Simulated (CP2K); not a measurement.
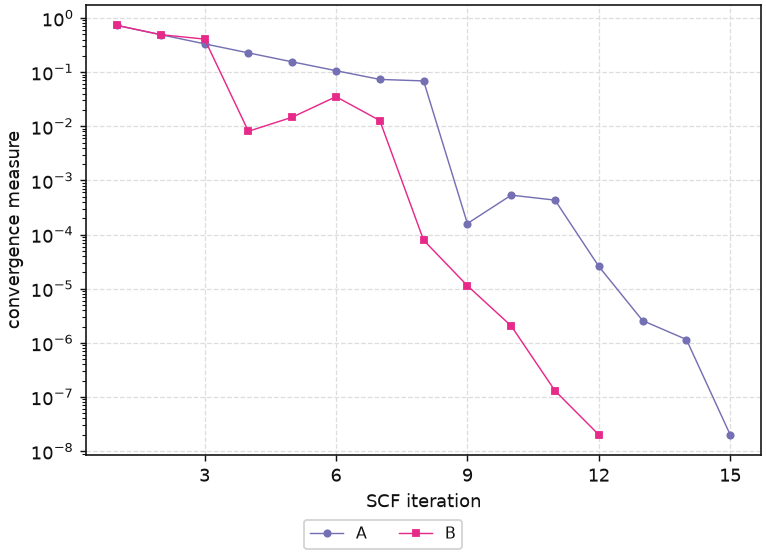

Two SCF runs that differ in one setting.
- system: H2Mg
- method: CP2K 2026.2, RHF RPA, aug-pcseg-1

A: usual settings
B: eps_diis set to 0.5 (from 0.1)

Q: How did each SCF end?

A: Run B converged in 12 iterations. Run A converged in 15 iterations. CP2K mixes the density linearly, with weight alpha, until the error falls below EPS_DIIS, and only then turns to DIIS. That happens at step 8 with the usual settings and at step 3 in the changed run. Both end at the same energy within 1 meV.

Of two timed runs behind this (inputs of 3 atoms), the shorter took 9.6 s of wall time and the longer 11 s, on one thread of Arm Neoverse V1. The hosts were shared with other jobs, which can slow a run.
